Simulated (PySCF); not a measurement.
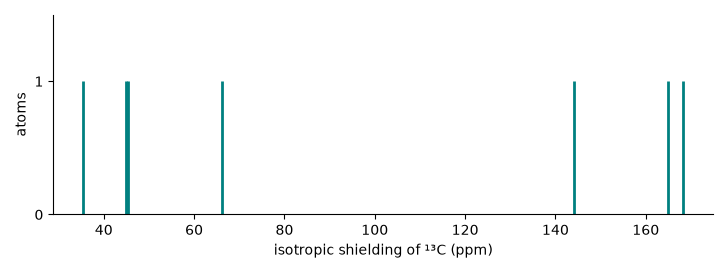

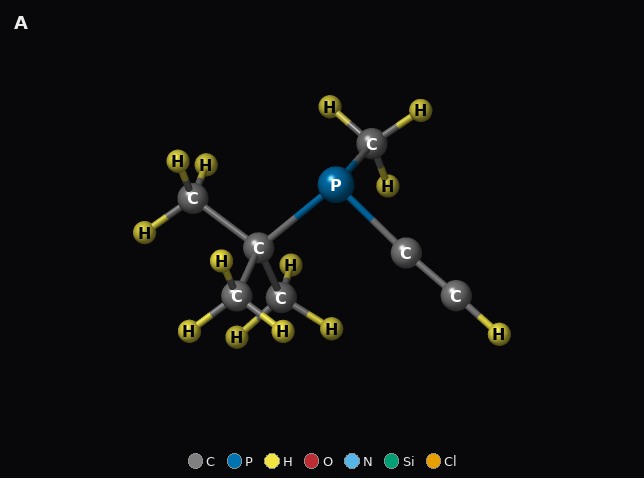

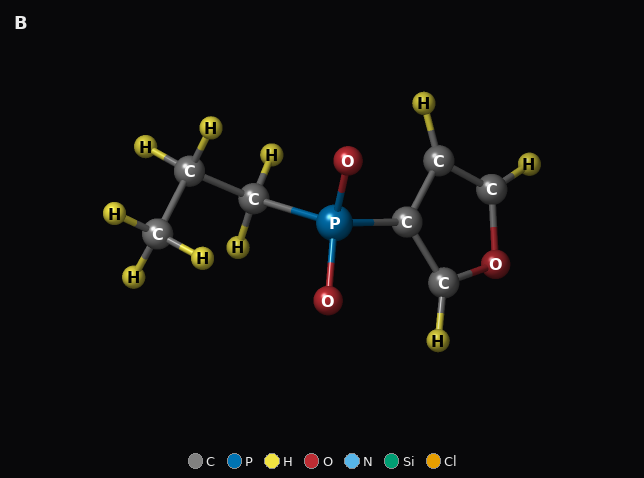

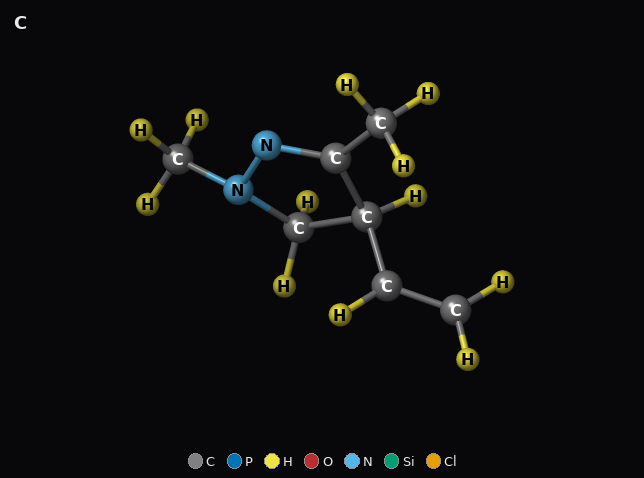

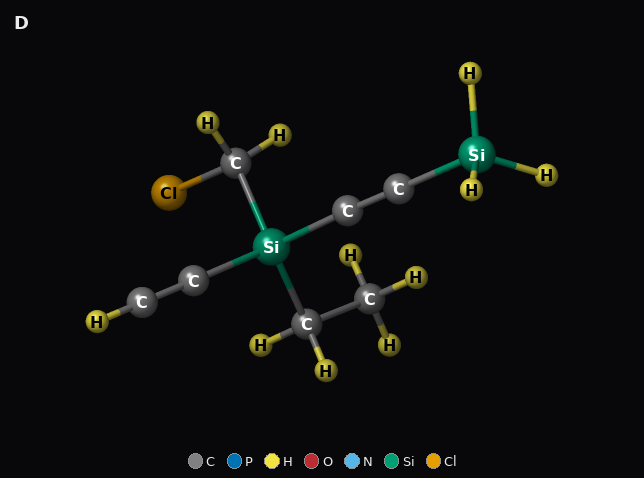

The sticks are computed shieldings of one of the molecules, for one fixed geometry (GFN2-xTB) with near-equal lines merged to their mean. Low shielding means a high chemical shift. Method: GIAO PBE0/pcSseg-1 NMR shielding, non-relativistic, gas phase (PySCF 2.14.0).

### Which molecule gives this pattern?

B, `CCC[P@@](=O)([O-])c1ccoc1`. Its 7 C atoms give lines at 35.4, 44.9, 45.4, 66.3, 144.2, 165.0, 168.3 ppm.

The geometry is semi-empirical. Around P, Si such bond lengths and angles can be off by a tenth of an ångström or more and by several degrees, and values that hang on the shape move with them.

Timing: 4 timed runs behind this (PBE0/pcSseg-1 NMR shielding; inputs of 21 atoms) took 40 to 58 s of wall time each, on one thread of Arm Neoverse V1. The hosts were shared with other jobs.
